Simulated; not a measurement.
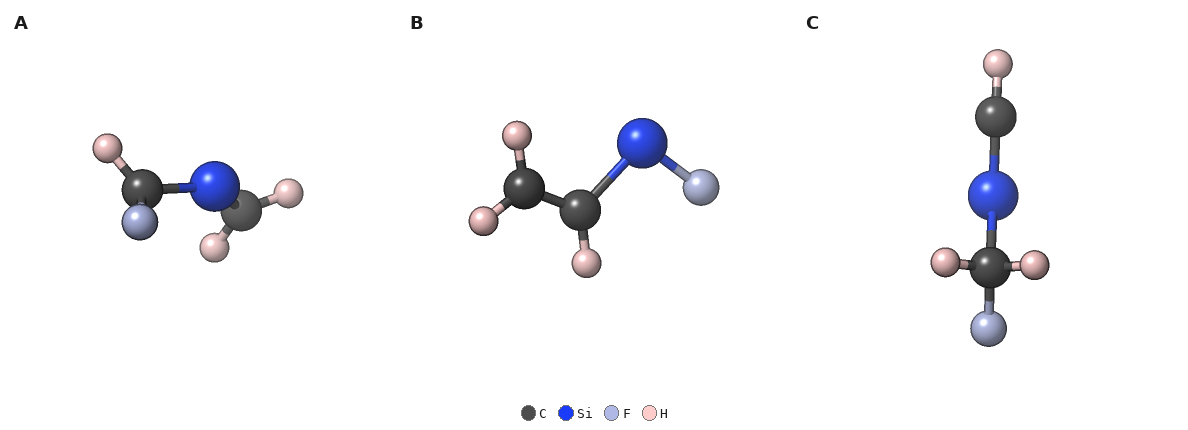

3 stationary structures of one formula. Geometries: PBE0-D4/def2-TZVP. Electronic energies: ωB97M-V/def2-TZVPP, without zero-point energy. No frequency run is at hand to confirm each as a minimum. Each is one conformer, not always the lowest.

Rank them by energy, lowest first.

B is lowest (Cs); A lies 95.0 kcal/mol above it (C1), C lies 102.3 kcal/mol above it (Cs).

Timing: 3 timed runs behind this (wB97M-V/def2-TZVPP; inputs of 7 atoms) needed 6.5 to 7 s of wall time each, on 2 threads of Arm Neoverse V2. The hosts were shared with other jobs. The program was a development build.
